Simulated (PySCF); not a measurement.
# C5H4BrOP: what the fields show

Input file:

```
{"job": {"kind": "uv", "xc": "PBE0", "basis": "def2-SVPD", "nstates": 8, "ntriplets": 3}, "charge": 0, "multiplicity": 1}
C     -2.226618    -0.783552     0.296412
C     -1.392320     0.199932    -0.014397
C      0.045328     0.053228    -0.019443
P      0.963657    -1.432229     0.373113
C      2.390714    -0.543387     0.073409
O      2.227686     0.738364    -0.286025
C      0.932604     1.044308    -0.330842
Br     0.561787     2.819099    -0.824375
H     -3.292830    -0.645253     0.291737
H     -1.859588    -1.761615     0.566171
H     -1.762706     1.180814    -0.284631
H      3.413485    -0.870396     0.132843
```

Launched as:

```sh
OMP_NUM_THREADS=1 python probes_run.py task.json out
```

Geometry: GFN2-xTB.

Theory: PBE0/def2-SVPD, SCF density, gas phase (PySCF 2.14.0).

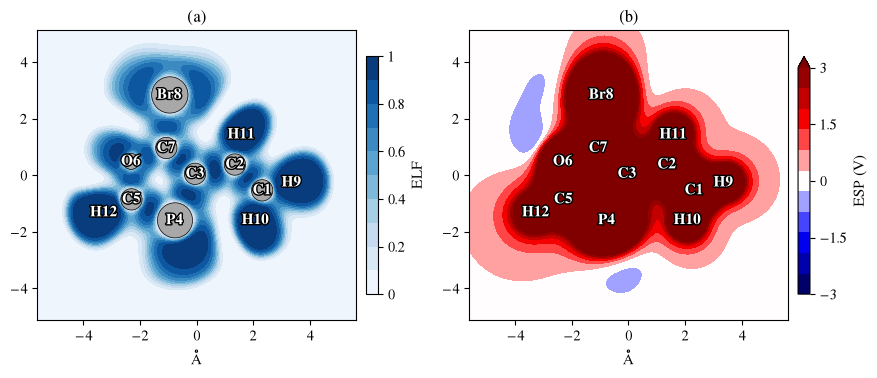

Figure 1. (a) ELF; (b) electrostatic potential on the molecular plane. Grey discs cover the atomic cores in the ELF map.

> What do the fields say about this system?

- The plane passes through C, P, O, Br and H nuclei.
- C–C (1.33 Å): the ELF peaks at about 0.95 between the atoms: a multiple bond.
- C–O (1.33 Å): the ELF peaks at about 0.90 between the atoms, as expected for a polar covalent bond.
- C–P (1.71 Å): the ELF peaks at about 0.95 between the atoms: localised, covalent bonding.
- C–Br (1.88 Å): the ELF peaks at about 0.90 between the atoms; a covalent bond.
- C–H (1.08 Å): the ELF climbs to about 1 towards the hydrogen, as it does in any bond to H (an ordinary covalent bond to hydrogen).
- The ELF also peaks beside P4, O6 and Br8, away from the bonds: lone-pair regions.
- In this plane, outside the dense part of the molecule, the potential is most negative (−0.6 V) near O6.

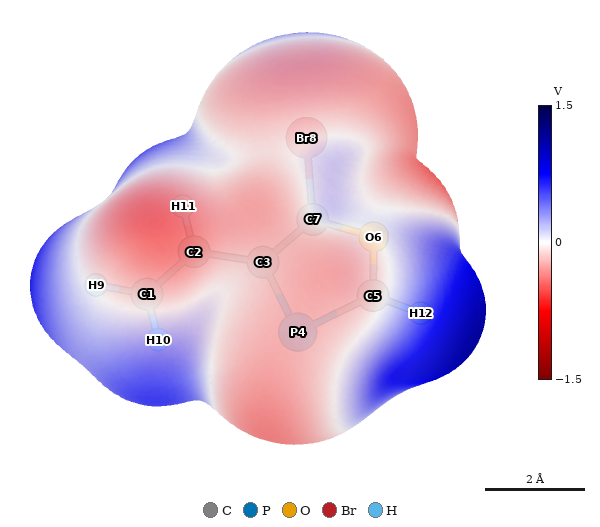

Figure 2. The electrostatic potential painted on the density surface at 0.001 e/bohr³, seen at a tilt; red is negative and blue positive.

> Which sites attract a positive test charge, and which a negative one?

A positive charge is drawn to the negative regions and a negative charge to the positive ones. The most negative region (about −0.5 V, or −12 kcal/mol for a unit charge) lies over C1, C2 and O6, the most positive (about +1.1 V, or +25 kcal/mol for a unit charge) over H12. Br8 shows a σ-hole: about +0.9 V, or +21 kcal/mol for a unit charge at the tip opposite its bond, against about −0.2 V on its flanks.

> How polar is the molecule by this calculation?

Its dipole moment is 0.19 D.

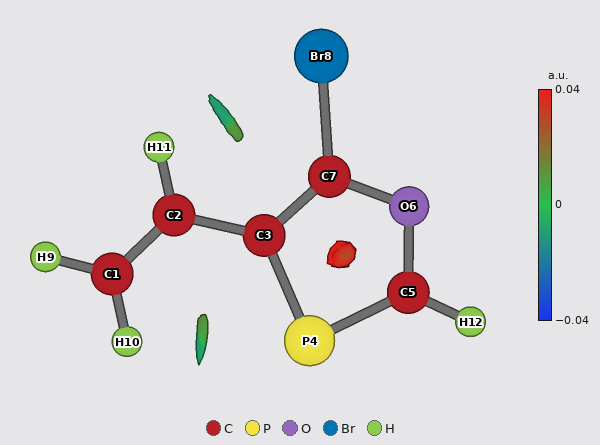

Figure 3. Non-covalent interaction (NCI) plot: the surface where the reduced density gradient is 0.5, for densities under 0.05 a.u., coloured by sign(λ₂)ρ; seen across its widest extent.

> Identify the weak interactions.

- Between H11 and C2 on one side and Br8 and C7 on the other: a weak contact, attractive (blue-green) on one side and crowded (olive to red) on the other
- Between H10 and C1 on one side and P4 and C3 on the other: a weak contact, attractive (blue-green) on one side and crowded (olive to red) on the other
- Inside the ring or cage of C3, P4, C5, O6 and C7: steric crowding (red)

The TDDFT PBE0/def2-SVPD run behind this (12 atoms in its input) needed 53 s of wall time on one thread of Arm Neoverse V1, with a peak memory of 1 GiB. The host was shared, so the time is rough.
